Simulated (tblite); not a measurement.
## Run report: C₆H₈S, molecular dynamics (part 1 of 2)

System: C₆H₈S (3-ethylthiophene), SMILES CCc1ccsc1.
Method: GFN2-xTB Langevin dynamics, gas phase (tblite 0.8.0).

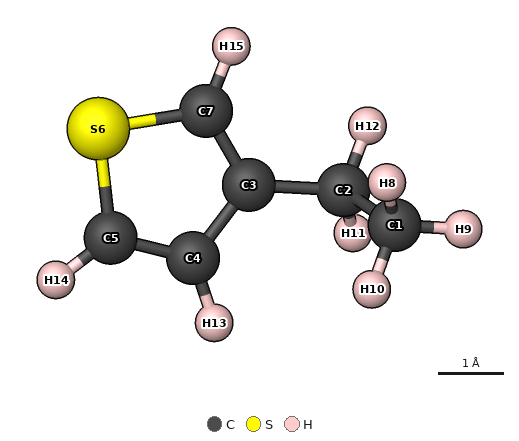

**Figure 1.** The input geometry (ball-and-stick view, seen at a tilt; atoms are numbered from 1 in the order of the input). Bond lengths as drawn: C–C 1.35 to 1.53 Å, C–H 1.07 to 1.09 Å and C–S 1.72 Å.

**Input**
```
{"job": {"dt": 1.5, "steps": 5000, "equilibration": 400, "friction": 0.005, "h_mass": 4.0, "temperature": 500, "xc": "GFN2-xTB", "basis": "xTB", "kind": "md"}, "charge": 0, "multiplicity": 1}
C     -1.964052    -0.554152    -0.195180
C     -1.085782     0.391894     0.625240
C      0.326255     0.372767     0.129751
C      1.240810    -0.680558     0.400373
C      2.449227    -0.495052    -0.182635
S      2.512916     0.969483    -1.082257
C      0.883522     1.327182    -0.660773
H     -1.970355    -0.251553    -1.239965
H     -2.985890    -0.541206     0.176767
H     -1.586156    -1.572305    -0.136036
H     -1.104281     0.084299     1.673491
H     -1.482053     1.406941     0.559120
H      0.996994    -1.532521     1.010103
H      3.315927    -1.124319    -0.142268
H      0.435262     2.231058    -1.023380
```

The first line tells a small driver script what to run in tblite; the rest is the geometry in Å.

Run on 1 CPU thread, shared host.

Run as:
```bash
OMP_NUM_THREADS=1 python <driver script> task.json out
```

**Log**
```
t/fs     T/K   E - E0/eV
     0.0    460.5     0.0000
   337.5    543.2     0.7687
   675.0    476.2     1.2624
  1012.5    473.0     1.1186
  1350.0    431.1     0.8366
  1687.5    465.6     0.8286
  2025.0    761.0     0.8204
  2362.5    428.1     0.8939
  2700.0    539.3     0.7304
  3037.5    567.4     0.9342
  3375.0    518.7     1.1537
  3712.5    669.7     0.8716
  4050.0    421.6     0.6978
  4387.5    437.6     0.9254
  4725.0    564.4     0.7111
  5062.5    513.6     0.7841
  5400.0    501.7     0.7620
  5737.5    584.3     0.8499
  6075.0    693.7     0.8104
  6412.5    544.0     0.6527
  6750.0    330.1     0.8017
  7087.5    360.0     1.2375
  7425.0    440.9     0.7891
  7762.5    573.1     0.8174
  8100.0    431.0     0.7539
```

**Trajectory as extended XYZ (Å, eV, eV/Å), 25 frames, from step=0 to step=5400**
```
15
Properties=species:S:1:pos:R:3:forces:R:3 step=0 time_fs=0.0 energy=-548.40104 temperature=460.5
C    -1.9641   -0.5542   -0.1952    0.0020   0.0020   0.0010
C    -1.0858    0.3919    0.6252    0.0010   0.0000   0.0010
C     0.3263    0.3728    0.1298    0.0000   0.0000  -0.0010
C     1.2408   -0.6806    0.4004    0.0000   0.0000   0.0000
C     2.4492   -0.4951   -0.1826    0.0000   0.0020   0.0010
S     2.5129    0.9695   -1.0823    0.0000   0.0010  -0.0020
C     0.8835    1.3272   -0.6608    0.0000  -0.0010   0.0000
H    -1.9704   -0.2516   -1.2400   -0.0010  -0.0010   0.0000
H    -2.9859   -0.5412    0.1768   -0.0010   0.0010  -0.0010
H    -1.5862   -1.5723   -0.1360    0.0010   0.0020   0.0000
H    -1.1043    0.0843    1.6735   -0.0010   0.0020  -0.0010
H    -1.4821    1.4069    0.5591   -0.0010  -0.0030   0.0000
H     0.9970   -1.5325    1.0101    0.0010  -0.0010  -0.0010
H     3.3159   -1.1243   -0.1423   -0.0020  -0.0010   0.0010
H     0.4353    2.2311   -1.0234    0.0010  -0.0020   0.0010
15
Properties=species:S:1:pos:R:3:forces:R:3 step=225 time_fs=337.5 energy=-547.63235 temperature=543.2
C    -2.3843   -0.8492    0.2963   -1.4610   2.7990   1.2140
C    -1.2314   -0.2379    1.1330   -0.7670   0.6500   0.4300
C     0.0326   -0.0958    0.3531    1.1760   1.9890  -0.5810
C     0.7640   -1.2240   -0.1085   -2.5420  -0.5930   1.1390
C     1.9711   -0.9251   -0.5161    3.3050   0.7070  -0.6780
S     2.3565    0.7963   -0.4346   -0.8410  -0.8300  -0.2970
C     0.7422    1.0866    0.0589   -1.3350  -1.3140   1.5420
H    -2.0173   -1.1066   -0.6324    0.4710  -0.6630  -1.8860
H    -3.2521   -0.0624    0.1405    1.6600  -1.4420   0.2480
H    -2.8065   -1.6696    0.8060   -0.4870  -0.9120   0.3530
H    -1.0394   -0.8991    2.0273   -0.0710   0.7510  -0.7930
H    -1.5795    0.7724    1.4834    0.5590  -0.8810  -0.0310
H     0.2142   -2.1615   -0.0253    0.8560  -0.0420  -0.2230
H     2.8600   -1.5055   -0.7397   -0.6120  -0.2080  -0.2100
H     0.4375    2.0626    0.3964    0.0900  -0.0120  -0.2260
15
Properties=species:S:1:pos:R:3:forces:R:3 step=450 time_fs=675.0 energy=-547.13863 temperature=476.2
C    -2.5018   -0.3929    1.1415   -0.9320   0.4840   0.9700
C    -1.2576   -0.0812    2.0211    1.7650  -3.1350  -0.8000
C     0.0277    0.3113    1.2614   -0.3030  -0.6520  -1.3270
C     0.8838   -0.6515    0.5456    0.3320   4.3330   1.1340
C     1.9554    0.0523    0.0601    1.1560  -2.4080  -0.9110
S     1.9571    1.6877    0.2305    0.4850   1.9730  -0.3670
C     0.4659    1.6072    0.9910   -1.7990  -1.3450   1.6600
H    -2.2944   -1.2453    0.5145    0.0710   0.0590  -0.4100
H    -2.8516    0.5052    0.5273    0.6730  -1.2380   0.8560
H    -3.3883   -0.7215    1.8112    1.3880   0.6980  -0.8930
H    -0.9000   -1.0693    2.6240   -1.0060   1.6230  -1.4010
H    -1.4922    0.5606    2.7981   -0.4010   1.7080   1.1000
H     1.1630   -1.6254    0.5016   -0.9800  -2.8050   0.4270
H     2.8304   -0.4541   -0.3902   -0.6610   0.5640   0.1580
H    -0.0338    2.4581    1.4201    0.2130   0.1390  -0.1950
15
Properties=species:S:1:pos:R:3:forces:R:3 step=675 time_fs=1012.5 energy=-547.28249 temperature=473.0
C    -1.6991    0.1049    1.5100    1.2600   0.6420  -0.6460
C    -0.8196    1.2594    2.2491   -0.8550  -0.7490  -2.8080
C     0.3774    1.6111    1.3783   -1.3720   0.5370  -0.1100
C     1.3977    0.7074    1.0939    0.4430  -1.5700   1.0480
C     2.3278    1.1133    0.2377   -1.8240   2.6810  -0.1140
S     1.9517    2.7102   -0.3307   -0.4450   0.3870   0.0840
C     0.5336    2.7550    0.6557   -0.0570  -0.7850  -0.0380
H    -2.7936    0.3616    1.3322    1.6470   0.0250   0.1490
H    -1.6856   -0.7249    2.2508    0.0860   0.1070  -1.2800
H    -1.1417   -0.0804    0.4292   -1.6170  -0.0810   2.8210
H    -0.3813    0.9132    3.1265    0.2660  -0.8630   1.6490
H    -1.5126    2.0511    2.4628    0.1560   0.7150  -0.0400
H     1.5228   -0.2548    1.5345   -0.2940  -0.4800   0.4070
H     3.1820    0.7631   -0.1417    2.6220  -1.6240  -0.9420
H    -0.2789    3.4196    0.5658   -0.0180   1.0570  -0.1800
15
Properties=species:S:1:pos:R:3:forces:R:3 step=900 time_fs=1350.0 energy=-547.56440 temperature=431.1
C    -1.3679    0.3567    0.2555   -0.5390   0.7070   0.3060
C    -0.2127    0.6176    1.2415    0.3190  -1.3730  -1.7440
C     0.8536    1.5486    0.7996    1.3720   3.0510  -0.6710
C     2.1515    1.5206    1.4114    0.1530   0.5060  -1.2880
C     3.1170    2.3505    0.9072   -1.8630  -0.1980  -0.6490
S     2.4065    3.3482   -0.3455   -0.3400  -0.3230   0.7950
C     0.8375    2.6807   -0.0214   -0.7570  -1.6230  -0.6540
H    -2.0098   -0.5302    0.6170    1.1490   1.3550  -0.8810
H    -0.8987    0.2559   -0.7346   -0.7130  -0.4620   0.2730
H    -1.9993    1.2789    0.2450    0.1870  -0.8530  -0.1960
H     0.3353   -0.3752    1.2033   -0.6800   0.8940   1.3470
H    -0.6551    1.0479    2.1104    0.0940  -0.6010   1.1920
H     2.3087    0.8271    2.1590    0.6260  -1.1880   1.3340
H     4.1611    2.3976    1.0631    0.3530   0.0580   0.3200
H     0.0084    2.9363   -0.6980    0.6380   0.0500   0.5150
15
Properties=species:S:1:pos:R:3:forces:R:3 step=1125 time_fs=1687.5 energy=-547.57244 temperature=465.6
C    -0.9864    0.1390   -0.3480    1.1590   1.1960  -1.4040
C    -0.3903    0.5247    0.9635   -1.2460  -1.8510   2.3390
C     0.8662    1.1851    0.8924    2.7830   2.3200  -0.9140
C     2.1438    0.5480    1.0573   -1.1790   1.0180   0.3930
C     3.1584    1.3866    0.8219    1.6350  -0.1780   0.1060
S     2.7657    3.0204    0.5175   -1.3690  -0.9770  -0.6340
C     1.0812    2.4708    0.4912   -0.4660   1.6680  -0.0600
H    -1.9431   -0.2747   -0.1986   -1.0040  -0.4730  -0.1370
H    -0.2993   -0.5846   -0.8271   -0.5790   0.4300  -0.0570
H    -1.0324    1.0848   -0.9520   -0.2140  -1.0560   0.1200
H    -0.0525   -0.4167    1.4474   -1.0110   0.0240   0.3320
H    -1.1303    1.0495    1.6293    0.5960  -0.3450  -0.6090
H     2.3332   -0.3079    1.6327   -0.1360  -1.3550  -0.1220
H     4.1613    1.0029    0.8018    0.3440   0.5110   0.2180
H     0.3346    3.2542    0.2221    0.6880  -0.9320   0.4280
15
Properties=species:S:1:pos:R:3:forces:R:3 step=1350 time_fs=2025.0 energy=-547.58060 temperature=761.0
C    -1.4746   -0.4439   -0.2605    0.7770  -1.0230  -0.3380
C    -1.4956    0.0372    1.1497    0.0800   1.4300   0.7330
C    -0.3465    0.8773    1.5074    2.2940   0.6100  -0.5170
C     0.8588    0.2907    2.0080   -1.1390  -2.7990  -0.3280
C     1.9115    1.0810    1.9401    2.2470   1.0160   0.2300
S     1.5206    2.7181    1.5018    0.7450  -0.9400  -0.0950
C    -0.0083    2.1263    1.0874   -2.7160   2.2550  -0.0980
H    -2.3775   -1.0227   -0.4117    0.0300  -0.1030  -0.4300
H    -0.5760   -1.0406   -0.5025   -0.4820   0.0330   0.2250
H    -1.4305    0.4240   -0.8919   -0.2460   0.2380  -0.4400
H    -1.5518   -0.6257    1.9700   -0.3390  -1.5590   0.3270
H    -2.3187    0.6938    1.2172   -1.5580   0.6880   0.1670
H     0.8937   -0.8210    2.2132    0.1210   1.4860  -0.0600
H     2.9584    0.8234    1.9990   -0.1930   0.0560   0.5230
H    -0.6761    2.9808    0.7773    0.3800  -1.3870   0.1020
15
Properties=species:S:1:pos:R:3:forces:R:3 step=1575 time_fs=2362.5 energy=-547.50718 temperature=428.1
C    -1.4092   -0.1035   -0.4375   -0.3440   0.3740  -0.2350
C    -1.5360   -0.7831    0.9630   -1.1030   1.1300  -2.5780
C    -0.6426   -0.1367    1.8790    1.0680   0.7840   2.6630
C     0.0728   -0.8851    2.8475    2.6830   0.2190   1.0360
C     1.0710   -0.1109    3.4292   -0.5240  -1.0470   0.6780
S     0.9741    1.5431    3.0970    0.3040  -0.1110  -0.0080
C    -0.2481    1.1711    1.9971   -1.2670   0.2440  -0.7270
H    -1.7122   -0.8371   -1.2496    0.0390   1.2300   0.9320
H    -0.3388    0.1333   -0.5898   -0.5600  -0.1590  -0.0420
H    -1.9577    0.8901   -0.4686    0.4130  -1.4290  -0.2310
H    -1.1138   -1.7086    0.7838    0.6820  -2.3970  -0.1250
H    -2.5727   -0.9533    1.2373   -0.1470   0.4610   0.2850
H     0.1689   -1.9384    3.1581   -0.8040   0.5560  -0.8770
H     1.8060   -0.4107    4.1547   -0.1140  -0.2260   0.0050
H    -0.7287    2.0255    1.6008   -0.3240   0.3690  -0.7740
15
Properties=species:S:1:pos:R:3:forces:R:3 step=1800 time_fs=2700.0 energy=-547.67061 temperature=539.3
C    -0.1015   -0.7839   -0.4441    2.5860   1.2200   0.2830
C    -0.0858   -1.4562    0.8755    2.4400   1.5310   1.7860
C     0.4761   -0.6235    2.0237    0.7020  -0.7650   1.1450
C     1.4021   -1.1360    3.0282    0.5160  -0.4870  -0.4650
C     1.6424   -0.2825    4.0703   -1.2490  -0.4180  -2.1650
S     0.7426    1.1736    3.9223    0.1860  -0.2470  -0.5790
C     0.1479    0.6224    2.3866   -0.3750   0.6170   0.6630
H    -0.6236   -1.4274   -1.0656   -0.6750  -0.7650  -1.7050
H     0.9894   -0.6007   -0.7705   -1.7220  -0.2640   0.1100
H    -0.5870    0.1667   -0.3361   -0.2440   0.4220  -0.2890
H     0.5466   -2.2861    0.9457    1.1320  -1.6350  -0.6930
H    -1.0072   -1.8147    1.1283   -2.7950  -0.5610   0.7930
H     1.9800   -2.0880    2.9003   -0.8380   0.9670   0.2170
H     2.3354   -0.3856    4.8167    1.1340  -0.2930   1.5210
H    -0.4928    1.2894    1.9023   -0.8010   0.6800  -0.6220
15
Properties=species:S:1:pos:R:3:forces:R:3 step=2025 time_fs=3037.5 energy=-547.46689 temperature=567.4
C     2.1315   -1.3294   -0.1175    1.2400  -1.0620  -2.4320
C     1.9604   -1.9797    1.2387   -1.6820   1.9140   0.0060
C     1.8840   -0.8928    2.2936    0.6610  -1.8690  -0.9160
C     2.6531   -1.1049    3.4472   -0.2050  -0.1190  -0.9850
C     2.4630   -0.1390    4.2981   -1.3590   2.7530   1.8600
S     1.3034    1.1029    3.8295    0.6840  -1.2760  -0.4720
C     1.1198    0.2053    2.3397   -0.0220   0.8700  -0.1110
H     1.7349   -2.0587   -0.8968    1.1720   0.3800   0.6030
H     3.2188   -1.0561   -0.3226   -1.4000  -0.4190   0.0810
H     1.5126   -0.4819   -0.4042    0.0940   0.3160   1.0480
H     2.6657   -2.7236    1.5834    0.1410  -0.0270  -0.6030
H     0.9499   -2.3756    1.1523   -0.0780  -0.6460   0.4630
H     3.4222   -1.7708    3.6669    0.6400  -1.3930  -0.2140
H     2.8249   -0.1550    5.2687    0.6200   0.4960   1.4950
H     0.6452    0.6366    1.4846   -0.5040   0.0840   0.1740
15
Properties=species:S:1:pos:R:3:forces:R:3 step=2250 time_fs=3375.0 energy=-547.24739 temperature=518.7
C     3.0736   -1.1228   -0.0996   -1.9780  -1.4760  -0.1790
C     2.6414   -1.7287    1.3394   -0.0500   2.9700  -0.8300
C     2.9489   -0.6641    2.4948   -0.8010  -2.7680  -2.0710
C     3.2671   -1.1829    3.7595   -0.6250  -0.3940   1.0350
C     2.9979   -0.2310    4.7051   -0.1120   0.0620  -0.1630
S     2.3779    1.2879    4.0136    0.9310  -0.5740   2.3230
C     2.5553    0.6318    2.5119    0.0620  -1.3080  -1.6570
H     2.9591   -1.8945   -0.9392    0.0390   0.5860   1.3190
H     4.1370   -0.9589   -0.0206   -0.0780   0.6950  -0.0870
H     2.4239   -0.2777   -0.4943    1.1670  -0.7090   1.0500
H     3.2155   -2.5989    1.4439    1.1390  -0.9890   0.4570
H     1.5879   -2.1013    1.4817    0.7110   0.9650  -0.5550
H     3.4743   -2.2831    3.9432   -0.0200   1.8050  -0.0990
H     3.0699   -0.3661    5.7603    0.0250   0.2640   0.2550
H     2.2738    1.1116    1.6281   -0.4110   0.8700  -0.7980
15
Properties=species:S:1:pos:R:3:forces:R:3 step=2475 time_fs=3712.5 energy=-547.52941 temperature=669.7
C     2.4401   -1.5320    0.6245   -0.0760  -2.9350  -1.2100
C     2.2314   -1.9456    2.0777   -0.5920   0.7010  -0.3610
C     2.4952   -0.7184    2.9446    0.0000  -1.5300  -1.0060
C     2.2262   -0.7978    4.2946    0.1030   2.0300   1.3240
C     2.3453    0.4578    4.8597   -1.4670  -1.3200   2.2330
S     2.7887    1.7257    3.8638    0.0140  -0.8510  -1.4790
C     2.7737    0.5414    2.5602    0.6140   0.9550   0.0910
H     1.8742   -2.1823   -0.0770   -0.2360  -0.0550   0.5690
H     3.4097   -1.6199    0.1298    0.3390   0.6190   0.9860
H     1.9756   -0.6146    0.5657   -0.4130   2.0590  -0.6070
H     2.6935   -2.8760    2.4066    0.5360   0.3570  -0.0290
H     1.1366   -2.1584    2.1736    0.5400   0.2300   0.0450
H     1.9793   -1.6879    4.8009   -0.2770  -0.4640   0.5090
H     1.9001    0.7115    5.8294    0.7330  -0.1800  -0.2240
H     3.1381    0.8529    1.6276    0.1820   0.3850  -0.8380
15
Properties=species:S:1:pos:R:3:forces:R:3 step=2700 time_fs=4050.0 energy=-547.70329 temperature=421.6
C     2.5763   -1.8281    1.3181   -0.8630   0.1700  -0.7170
C     1.8196   -1.9652    2.6297    1.2870  -0.0360   0.4210
C     2.3098   -0.9099    3.6035   -1.6130  -0.1380   2.0670
C     1.9879   -0.8949    5.0328   -0.0830  -0.7380  -0.2730
C     2.3171    0.2418    5.7395   -0.6020  -1.5030  -1.9770
S     2.9151    1.4253    4.6160    0.2230  -0.4470   0.4060
C     2.8277    0.2912    3.2975   -0.6230   1.1760  -0.1600
H     2.2547   -2.6119    0.6323   -0.2790   0.2710  -0.2020
H     3.6074   -1.9987    1.4460    1.3040  -0.0730   0.4390
H     2.4774   -0.8286    0.8676   -0.2670  -0.5410   0.0370
H     2.0795   -2.9687    3.0206   -0.3920   0.3910   0.0840
H     0.7457   -1.9060    2.4561    0.0170   0.1290   0.2220
H     1.4022   -1.7339    5.4486    0.7130   0.5300  -0.0160
H     2.0460    0.3450    6.7593    0.2800   0.5690   0.3140
H     2.6695    0.7468    2.3535    0.8990   0.2410  -0.6450
```

Timing: the tblite run behind this (15 atoms in its input) took 31 s on one thread of Arm Neoverse V1, with a peak memory of 0.33 GiB. The machine was shared with other jobs, which can slow a run.
